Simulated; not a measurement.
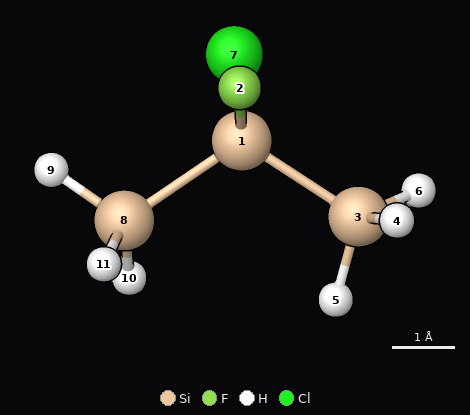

The structure as given in the input (ball-and-stick view, seen at a tilt; atoms are numbered from 1 in the order of the input). Bond lengths as drawn: Cl–Si 2.09 Å, F–Si 1.61 Å, H–Si 1.41 to 1.48 Å and Si–Si 2.27 to 2.32 Å.

**Si$_{3}$H$_{6}$ClF: molecular dynamics (part 1 of 5)**

System: Si$_{3}$H$_{6}$ClF.
Method: RKS r2SCAN/STO-3G.

It belongs to a series of runs on one base structure; here: dynamics from the last frame of an earlier run. Figures and captions count atoms from 1; the log counts them from 0 in places.

### Input
```yaml
crystal:
  periodic: [false, false, false]
  atoms:
    - { symbol: Si, position_ang: [0.141236, -0.159656, 0.163729] }
    - { symbol: F, position_ang: [0.307697, -0.434917, 1.745718] }
    - { symbol: Si, position_ang: [2.154258, 0.091446, -0.852797] }
    - { symbol: H, position_ang: [3.198568, -0.413289, 0.040297] }
    - { symbol: H, position_ang: [2.134634, -0.679087, -2.112372] }
    - { symbol: H, position_ang: [2.529746, 1.387328, -1.247731] }
    - { symbol: Cl, position_ang: [-1.005, 1.586009, 0.010949] }
    - { symbol: Si, position_ang: [-1.158186, -1.790801, -0.862737] }
    - { symbol: H, position_ang: [-2.539512, -1.744126, -0.404029] }
    - { symbol: H, position_ang: [-1.167038, -1.689535, -2.31353] }
    - { symbol: H, position_ang: [-0.750113, -3.147202, -0.441678] }
basis:
  gaussian: { orbitals: STO-3G }
hamiltonian:
  xc: r2scan
md:
  timestep: 0.25
  n_steps: 166
  ensemble: nvt_langevin
  temperature: 1500.0
  initial_velocities: maxwell_boltzmann
  seed: 649434
  friction: 0.05
  temperature_schedule:
    - { n_steps: 41, end_temperature: 1500.0 }
    - { n_steps: 125, end_temperature: 375.0 }
```

Hardware: 1 thread of Intel Xeon (Sapphire Rapids), 192 GiB of memory available, shared host.

Launch command:
```bash
dft run input.yaml --threads 1 --pin off --max-ram 2048MiB --backend cpu --events-out ev --progress --plain --runs-dir out
```

### What the program printed
```
Engine: dft, x86_64-unknown-linux-gnu
Functional definition: r2SCAN
  parameter k0 = 0.174
  parameter k1 = 0.065
  parameter a1 = 4.9479
  exchange = r2scan_x(k0 = k0, k1 = k1, a1 = a1)
  correlation = r2scan_c
606 factors; integrals over basis functions are off by at most 1.5e-5 eV
mean field evaluation 1: about -38516.8552 eV, gradient 3.0e1 eV
mean field evaluation 2: about -38514.5162 eV, gradient 4.2e1 eV
mean field evaluation 4: about -38520.2266 eV, gradient 1.9e0 eV
mean field evaluation 8: about -38520.1974 eV, gradient 4.8e-2 eV
mean field -38520.19737356 eV, -1415.5911435507 hartree, gradient 4.0e-5 eV, S^2 0.000000; 0 other end points of the search recorded, 0 dependent functions left out
the calculation of the forces begins
reference -38520.19738063 eV, -1415.5911438105 hartree; 37, 37 occupied and 10, 10 virtual orbitals, 606 factors
md step     0: t =     0.00 fs  T =  1363.6 K (target 1500.0 K)  F+E_penalty+E_count = -38520.19737356 eV  E_kin = 1.938900 eV  (21 SCF iters)
these checks for a lower state are left out or cut short: starts, cluster_reference, orbital_swaps, neighbouring_geometries, increment
606 factors; integrals over basis functions are off by at most 1.4e-5 eV
mean field evaluation 16: about -38520.2196 eV, gradient 6.9e-4 eV
mean field -38520.17381932 eV, -1415.5902779483 hartree, gradient 6.1e-5 eV, S^2 0.000000; 0 other end points of the search recorded, 0 dependent functions left out
the calculation of the forces begins
reference -38520.17382640 eV, -1415.5902782086 hartree; 37, 37 occupied and 10, 10 virtual orbitals, 606 factors
md step     1: t =     0.25 fs  T =  1318.3 K (target 1500.0 K)  F+E_penalty+E_count = -38520.17381932 eV  E_kin = 1.874394 eV  (22 SCF iters)
[... from here on the SCF iterations and repeated set-up lines of each step are left out, up to the last step ...]
md step     2: t =     0.50 fs  T =  1390.5 K (target 1500.0 K)  F+E_penalty+E_count = -38520.13645552 eV  E_kin = 1.977063 eV  (22 SCF iters)
md step     3: t =     0.75 fs  T =  1417.2 K (target 1500.0 K)  F+E_penalty+E_count = -38520.08562969 eV  E_kin = 2.015105 eV  (22 SCF iters)
md step     4: t =     1.00 fs  T =  1432.3 K (target 1500.0 K)  F+E_penalty+E_count = -38520.02435915 eV  E_kin = 2.036571 eV  (22 SCF iters)
md step     5: t =     1.25 fs  T =  1309.1 K (target 1500.0 K)  F+E_penalty+E_count = -38519.95983564 eV  E_kin = 1.861411 eV  (22 SCF iters)
md step     6: t =     1.50 fs  T =  1191.1 K (target 1500.0 K)  F+E_penalty+E_count = -38519.89533452 eV  E_kin = 1.693586 eV  (22 SCF iters)
md step     7: t =     1.75 fs  T =  1140.1 K (target 1500.0 K)  F+E_penalty+E_count = -38519.82877340 eV  E_kin = 1.621093 eV  (22 SCF iters)
md step     8: t =     2.00 fs  T =  1118.1 K (target 1500.0 K)  F+E_penalty+E_count = -38519.76065861 eV  E_kin = 1.589820 eV  (18 SCF iters)
md step     9: t =     2.25 fs  T =   995.7 K (target 1500.0 K)  F+E_penalty+E_count = -38519.69602582 eV  E_kin = 1.415745 eV  (18 SCF iters)
md step    10: t =     2.50 fs  T =   949.8 K (target 1500.0 K)  F+E_penalty+E_count = -38519.64015477 eV  E_kin = 1.350479 eV  (19 SCF iters)
md step    11: t =     2.75 fs  T =  1008.2 K (target 1500.0 K)  F+E_penalty+E_count = -38519.59501154 eV  E_kin = 1.433486 eV  (19 SCF iters)
md step    12: t =     3.00 fs  T =   987.3 K (target 1500.0 K)  F+E_penalty+E_count = -38519.56031507 eV  E_kin = 1.403795 eV  (18 SCF iters)
md step    13: t =     3.25 fs  T =  1049.8 K (target 1500.0 K)  F+E_penalty+E_count = -38519.53043807 eV  E_kin = 1.492643 eV  (19 SCF iters)
md step    14: t =     3.50 fs  T =   990.2 K (target 1500.0 K)  F+E_penalty+E_count = -38519.50222948 eV  E_kin = 1.407966 eV  (19 SCF iters)
md step    15: t =     3.75 fs  T =  1054.0 K (target 1500.0 K)  F+E_penalty+E_count = -38519.48680884 eV  E_kin = 1.498642 eV  (18 SCF iters)
md step    16: t =     4.00 fs  T =   917.6 K (target 1500.0 K)  F+E_penalty+E_count = -38519.48007977 eV  E_kin = 1.304658 eV  (19 SCF iters)
md step    17: t =     4.25 fs  T =   858.5 K (target 1500.0 K)  F+E_penalty+E_count = -38519.48123965 eV  E_kin = 1.220668 eV  (18 SCF iters)
md step    18: t =     4.50 fs  T =   816.5 K (target 1500.0 K)  F+E_penalty+E_count = -38519.49133222 eV  E_kin = 1.160936 eV  (19 SCF iters)
md step    19: t =     4.75 fs  T =   801.0 K (target 1500.0 K)  F+E_penalty+E_count = -38519.50259189 eV  E_kin = 1.138914 eV  (18 SCF iters)
md step    20: t =     5.00 fs  T =   773.8 K (target 1500.0 K)  F+E_penalty+E_count = -38519.51253044 eV  E_kin = 1.100295 eV  (19 SCF iters)
md step    21: t =     5.25 fs  T =   760.7 K (target 1500.0 K)  F+E_penalty+E_count = -38519.52765109 eV  E_kin = 1.081595 eV  (23 SCF iters)
md step    22: t =     5.50 fs  T =   733.9 K (target 1500.0 K)  F+E_penalty+E_count = -38519.54811845 eV  E_kin = 1.043505 eV  (18 SCF iters)
md step    23: t =     5.75 fs  T =   711.1 K (target 1500.0 K)  F+E_penalty+E_count = -38519.56848822 eV  E_kin = 1.011149 eV  (21 SCF iters)
md step    24: t =     6.00 fs  T =   756.6 K (target 1500.0 K)  F+E_penalty+E_count = -38519.58775164 eV  E_kin = 1.075790 eV  (21 SCF iters)
md step    25: t =     6.25 fs  T =   793.9 K (target 1500.0 K)  F+E_penalty+E_count = -38519.60160863 eV  E_kin = 1.128750 eV  (22 SCF iters)
md step    26: t =     6.50 fs  T =   802.1 K (target 1500.0 K)  F+E_penalty+E_count = -38519.61054000 eV  E_kin = 1.140531 eV  (21 SCF iters)
md step    27: t =     6.75 fs  T =   758.8 K (target 1500.0 K)  F+E_penalty+E_count = -38519.61367823 eV  E_kin = 1.078951 eV  (22 SCF iters)
md step    28: t =     7.00 fs  T =   734.8 K (target 1500.0 K)  F+E_penalty+E_count = -38519.60830806 eV  E_kin = 1.044730 eV  (21 SCF iters)
md step    29: t =     7.25 fs  T =   843.0 K (target 1500.0 K)  F+E_penalty+E_count = -38519.59489948 eV  E_kin = 1.198580 eV  (22 SCF iters)
md step    30: t =     7.50 fs  T =   794.0 K (target 1500.0 K)  F+E_penalty+E_count = -38519.57487689 eV  E_kin = 1.128914 eV  (22 SCF iters)
md step    31: t =     7.75 fs  T =   812.4 K (target 1500.0 K)  F+E_penalty+E_count = -38519.55592230 eV  E_kin = 1.155111 eV  (21 SCF iters)
md step    32: t =     8.00 fs  T =   749.5 K (target 1500.0 K)  F+E_penalty+E_count = -38519.53945226 eV  E_kin = 1.065623 eV  (21 SCF iters)
md step    33: t =     8.25 fs  T =   715.2 K (target 1500.0 K)  F+E_penalty+E_count = -38519.52183946 eV  E_kin = 1.016957 eV  (21 SCF iters)
md step    34: t =     8.50 fs  T =   749.3 K (target 1500.0 K)  F+E_penalty+E_count = -38519.49449937 eV  E_kin = 1.065349 eV  (21 SCF iters)
md step    35: t =     8.75 fs  T =   813.5 K (target 1500.0 K)  F+E_penalty+E_count = -38519.45061531 eV  E_kin = 1.156665 eV  (22 SCF iters)
md step    36: t =     9.00 fs  T =   735.2 K (target 1500.0 K)  F+E_penalty+E_count = -38519.39951801 eV  E_kin = 1.045369 eV  (21 SCF iters)
md step    37: t =     9.25 fs  T =   712.0 K (target 1500.0 K)  F+E_penalty+E_count = -38519.35284341 eV  E_kin = 1.012330 eV  (21 SCF iters)
md step    38: t =     9.50 fs  T =   719.3 K (target 1500.0 K)  F+E_penalty+E_count = -38519.31715542 eV  E_kin = 1.022689 eV  (20 SCF iters)
md step    39: t =     9.75 fs  T =   723.9 K (target 1500.0 K)  F+E_penalty+E_count = -38519.29335964 eV  E_kin = 1.029340 eV  (19 SCF iters)
md step    40: t =    10.00 fs  T =   851.2 K (target 1500.0 K)  F+E_penalty+E_count = -38519.27649414 eV  E_kin = 1.210219 eV  (20 SCF iters)
md step    41: t =    10.25 fs  T =   915.2 K (target 1500.0 K)  F+E_penalty+E_count = -38519.26353073 eV  E_kin = 1.301220 eV  (19 SCF iters)
md step    42: t =    10.50 fs  T =   866.3 K (target 1495.5 K)  F+E_penalty+E_count = -38519.25119708 eV  E_kin = 1.231785 eV  (19 SCF iters)
md step    43: t =    10.75 fs  T =   883.6 K (target 1486.5 K)  F+E_penalty+E_count = -38519.23865126 eV  E_kin = 1.256289 eV  (19 SCF iters)
md step    44: t =    11.00 fs  T =   981.9 K (target 1477.5 K)  F+E_penalty+E_count = -38519.23618265 eV  E_kin = 1.396078 eV  (22 SCF iters)
md step    45: t =    11.25 fs  T =   868.2 K (target 1468.5 K)  F+E_penalty+E_count = -38519.24634720 eV  E_kin = 1.234515 eV  (19 SCF iters)
md step    46: t =    11.50 fs  T =   899.7 K (target 1459.5 K)  F+E_penalty+E_count = -38519.26972813 eV  E_kin = 1.279264 eV  (18 SCF iters)
md step    47: t =    11.75 fs  T =   940.5 K (target 1450.5 K)  F+E_penalty+E_count = -38519.30205638 eV  E_kin = 1.337252 eV  (18 SCF iters)
md step    48: t =    12.00 fs  T =  1178.4 K (target 1441.5 K)  F+E_penalty+E_count = -38519.34497014 eV  E_kin = 1.675555 eV  (22 SCF iters)
md step    49: t =    12.25 fs  T =  1139.0 K (target 1432.5 K)  F+E_penalty+E_count = -38519.39139333 eV  E_kin = 1.619563 eV  (21 SCF iters)
md step    50: t =    12.50 fs  T =  1280.4 K (target 1423.5 K)  F+E_penalty+E_count = -38519.43394994 eV  E_kin = 1.820510 eV  (21 SCF iters)
md step    51: t =    12.75 fs  T =  1345.8 K (target 1414.5 K)  F+E_penalty+E_count = -38519.47730573 eV  E_kin = 1.913578 eV  (21 SCF iters)
md step    52: t =    13.00 fs  T =  1391.6 K (target 1405.5 K)  F+E_penalty+E_count = -38519.51674995 eV  E_kin = 1.978634 eV  (22 SCF iters)
md step    53: t =    13.25 fs  T =  1271.6 K (target 1396.5 K)  F+E_penalty+E_count = -38519.54757510 eV  E_kin = 1.808029 eV  (22 SCF iters)
md step    54: t =    13.50 fs  T =  1277.6 K (target 1387.5 K)  F+E_penalty+E_count = -38519.56588341 eV  E_kin = 1.816537 eV  (22 SCF iters)
md step    55: t =    13.75 fs  T =  1433.0 K (target 1378.5 K)  F+E_penalty+E_count = -38519.56839753 eV  E_kin = 2.037537 eV  (21 SCF iters)
md step    56: t =    14.00 fs  T =  1370.1 K (target 1369.5 K)  F+E_penalty+E_count = -38519.55748648 eV  E_kin = 1.948151 eV  (22 SCF iters)
md step    57: t =    14.25 fs  T =  1305.8 K (target 1360.5 K)  F+E_penalty+E_count = -38519.53462856 eV  E_kin = 1.856634 eV  (22 SCF iters)
md step    58: t =    14.50 fs  T =  1313.8 K (target 1351.5 K)  F+E_penalty+E_count = -38519.50173786 eV  E_kin = 1.867993 eV  (21 SCF iters)
md step    59: t =    14.75 fs  T =  1255.7 K (target 1342.5 K)  F+E_penalty+E_count = -38519.46156654 eV  E_kin = 1.785493 eV  (22 SCF iters)
md step    60: t =    15.00 fs  T =  1402.7 K (target 1333.5 K)  F+E_penalty+E_count = -38519.41715492 eV  E_kin = 1.994431 eV  (22 SCF iters)
md step    61: t =    15.25 fs  T =  1382.7 K (target 1324.5 K)  F+E_penalty+E_count = -38519.37315544 eV  E_kin = 1.965948 eV  (21 SCF iters)
md step    62: t =    15.50 fs  T =  1459.7 K (target 1315.5 K)  F+E_penalty+E_count = -38519.33078046 eV  E_kin = 2.075479 eV  (22 SCF iters)
md step    63: t =    15.75 fs  T =  1505.4 K (target 1306.5 K)  F+E_penalty+E_count = -38519.29064828 eV  E_kin = 2.140425 eV  (21 SCF iters)
md step    64: t =    16.00 fs  T =  1454.1 K (target 1297.5 K)  F+E_penalty+E_count = -38519.25394907 eV  E_kin = 2.067498 eV  (21 SCF iters)
md step    65: t =    16.25 fs  T =  1489.7 K (target 1288.5 K)  F+E_penalty+E_count = -38519.23049098 eV  E_kin = 2.118078 eV  (18 SCF iters)
md step    66: t =    16.50 fs  T =  1399.5 K (target 1279.5 K)  F+E_penalty+E_count = -38519.22502602 eV  E_kin = 1.989837 eV  (23 SCF iters)
md step    67: t =    16.75 fs  T =  1549.5 K (target 1270.5 K)  F+E_penalty+E_count = -38519.23474056 eV  E_kin = 2.203139 eV  (19 SCF iters)
md step    68: t =    17.00 fs  T =  1555.7 K (target 1261.5 K)  F+E_penalty+E_count = -38519.25907307 eV  E_kin = 2.212010 eV  (20 SCF iters)
md step    69: t =    17.25 fs  T =  1652.2 K (target 1252.5 K)  F+E_penalty+E_count = -38519.29299605 eV  E_kin = 2.349168 eV  (21 SCF iters)
md step    70: t =    17.50 fs  T =  1508.1 K (target 1243.5 K)  F+E_penalty+E_count = -38519.32979346 eV  E_kin = 2.144253 eV  (22 SCF iters)
md step    71: t =    17.75 fs  T =  1477.2 K (target 1234.5 K)  F+E_penalty+E_count = -38519.36941938 eV  E_kin = 2.100437 eV  (21 SCF iters)
md step    72: t =    18.00 fs  T =  1466.5 K (target 1225.5 K)  F+E_penalty+E_count = -38519.41221944 eV  E_kin = 2.085122 eV  (22 SCF iters)
md step    73: t =    18.25 fs  T =  1549.0 K (target 1216.5 K)  F+E_penalty+E_count = -38519.45816530 eV  E_kin = 2.202457 eV  (21 SCF iters)
md step    74: t =    18.50 fs  T =  1723.0 K (target 1207.5 K)  F+E_penalty+E_count = -38519.50641088 eV  E_kin = 2.449857 eV  (21 SCF iters)
md step    75: t =    18.75 fs  T =  1783.5 K (target 1198.5 K)  F+E_penalty+E_count = -38519.54995269 eV  E_kin = 2.535924 eV  (22 SCF iters)
md step    76: t =    19.00 fs  T =  1697.2 K (target 1189.5 K)  F+E_penalty+E_count = -38519.58273366 eV  E_kin = 2.413188 eV  (21 SCF iters)
md step    77: t =    19.25 fs  T =  1749.0 K (target 1180.5 K)  F+E_penalty+E_count = -38519.60882428 eV  E_kin = 2.486866 eV  (22 SCF iters)
md step    78: t =    19.50 fs  T =  1748.4 K (target 1171.5 K)  F+E_penalty+E_count = -38519.63066468 eV  E_kin = 2.486026 eV  (22 SCF iters)
md step    79: t =    19.75 fs  T =  1689.4 K (target 1162.5 K)  F+E_penalty+E_count = -38519.64392594 eV  E_kin = 2.402084 eV  (22 SCF iters)
md step    80: t =    20.00 fs  T =  1638.7 K (target 1153.5 K)  F+E_penalty+E_count = -38519.64535604 eV  E_kin = 2.330068 eV  (22 SCF iters)
md step    81: t =    20.25 fs  T =  1458.6 K (target 1144.5 K)  F+E_penalty+E_count = -38519.63573127 eV  E_kin = 2.073869 eV  (22 SCF iters)
md step    82: t =    20.50 fs  T =  1542.0 K (target 1135.5 K)  F+E_penalty+E_count = -38519.61590944 eV  E_kin = 2.192537 eV  (21 SCF iters)
md step    83: t =    20.75 fs  T =  1599.0 K (target 1126.5 K)  F+E_penalty+E_count = -38519.58350547 eV  E_kin = 2.273549 eV  (21 SCF iters)
md step    84: t =    21.00 fs  T =  1555.3 K (target 1117.5 K)  F+E_penalty+E_count = -38519.53480779 eV  E_kin = 2.211427 eV  (21 SCF iters)
md step    85: t =    21.25 fs  T =  1506.2 K (target 1108.5 K)  F+E_penalty+E_count = -38519.46692324 eV  E_kin = 2.141607 eV  (21 SCF iters)
md step    86: t =    21.50 fs  T =  1502.7 K (target 1099.5 K)  F+E_penalty+E_count = -38519.38755361 eV  E_kin = 2.136631 eV  (21 SCF iters)
md step    87: t =    21.75 fs  T =  1363.0 K (target 1090.5 K)  F+E_penalty+E_count = -38519.31143309 eV  E_kin = 1.938031 eV  (22 SCF iters)
md step    88: t =    22.00 fs  T =  1319.7 K (target 1081.5 K)  F+E_penalty+E_count = -38519.24206101 eV  E_kin = 1.876386 eV  (23 SCF iters)
md step    89: t =    22.25 fs  T =  1225.0 K (target 1072.5 K)  F+E_penalty+E_count = -38519.18433660 eV  E_kin = 1.741778 eV  (21 SCF iters)
md step    90: t =    22.50 fs  T =  1118.3 K (target 1063.5 K)  F+E_penalty+E_count = -38519.14843784 eV  E_kin = 1.590043 eV  (21 SCF iters)
md step    91: t =    22.75 fs  T =  1137.8 K (target 1054.5 K)  F+E_penalty+E_count = -38519.13337903 eV  E_kin = 1.617827 eV  (18 SCF iters)
md step    92: t =    23.00 fs  T =  1070.9 K (target 1045.5 K)  F+E_penalty+E_count = -38519.13751653 eV  E_kin = 1.522668 eV  (19 SCF iters)
md step    93: t =    23.25 fs  T =  1040.1 K (target 1036.5 K)  F+E_penalty+E_count = -38519.15423101 eV  E_kin = 1.478878 eV  (22 SCF iters)
md step    94: t =    23.50 fs  T =  1026.5 K (target 1027.5 K)  F+E_penalty+E_count = -38519.17967478 eV  E_kin = 1.459546 eV  (22 SCF iters)
md step    95: t =    23.75 fs  T =  1124.3 K (target 1018.5 K)  F+E_penalty+E_count = -38519.21108595 eV  E_kin = 1.598643 eV  (22 SCF iters)
md step    96: t =    24.00 fs  T =  1161.5 K (target 1009.5 K)  F+E_penalty+E_count = -38519.23899983 eV  E_kin = 1.651474 eV  (21 SCF iters)
md step    97: t =    24.25 fs  T =  1226.7 K (target 1000.5 K)  F+E_penalty+E_count = -38519.26194100 eV  E_kin = 1.744167 eV  (21 SCF iters)
md step    98: t =    24.50 fs  T =  1325.7 K (target 991.5 K)  F+E_penalty+E_count = -38519.28088232 eV  E_kin = 1.884952 eV  (22 SCF iters)
md step    99: t =    24.75 fs  T =  1211.7 K (target 982.5 K)  F+E_penalty+E_count = -38519.29160147 eV  E_kin = 1.722826 eV  (21 SCF iters)
md step   100: t =    25.00 fs  T =  1244.9 K (target 973.5 K)  F+E_penalty+E_count = -38519.29229551 eV  E_kin = 1.770008 eV  (22 SCF iters)
md step   101: t =    25.25 fs  T =  1260.2 K (target 964.5 K)  F+E_penalty+E_count = -38519.28478866 eV  E_kin = 1.791763 eV  (22 SCF iters)
md step   102: t =    25.50 fs  T =  1207.9 K (target 955.5 K)  F+E_penalty+E_count = -38519.27241573 eV  E_kin = 1.717395 eV  (21 SCF iters)
md step   103: t =    25.75 fs  T =  1195.7 K (target 946.5 K)  F+E_penalty+E_count = -38519.25948115 eV  E_kin = 1.700067 eV  (19 SCF iters)
md step   104: t =    26.00 fs  T =  1215.1 K (target 937.5 K)  F+E_penalty+E_count = -38519.24557817 eV  E_kin = 1.727736 eV  (19 SCF iters)
md step   105: t =    26.25 fs  T =  1306.9 K (target 928.5 K)  F+E_penalty+E_count = -38519.22877080 eV  E_kin = 1.858163 eV  (19 SCF iters)
md step   106: t =    26.50 fs  T =  1170.6 K (target 919.5 K)  F+E_penalty+E_count = -38519.21118005 eV  E_kin = 1.664436 eV  (19 SCF iters)
md step   107: t =    26.75 fs  T =  1119.2 K (target 910.5 K)  F+E_penalty+E_count = -38519.19824600 eV  E_kin = 1.591365 eV  (18 SCF iters)
md step   108: t =    27.00 fs  T =  1036.4 K (target 901.5 K)  F+E_penalty+E_count = -38519.18774661 eV  E_kin = 1.473677 eV  (19 SCF iters)
md step   109: t =    27.25 fs  T =  1067.5 K (target 892.5 K)  F+E_penalty+E_count = -38519.17675916 eV  E_kin = 1.517804 eV  (18 SCF iters)
md step   110: t =    27.50 fs  T =  1013.7 K (target 883.5 K)  F+E_penalty+E_count = -38519.16521329 eV  E_kin = 1.441367 eV  (19 SCF iters)
md step   111: t =    27.75 fs  T =  1001.7 K (target 874.5 K)  F+E_penalty+E_count = -38519.15763469 eV  E_kin = 1.424228 eV  (23 SCF iters)
```

The r2SCAN/STO-3G dynamics run behind this (11 atoms in its input) took 8.3 min (wall time) on one thread of Intel Xeon Platinum 8488C (Sapphire Rapids). The machine was shared, and the program was a development build.
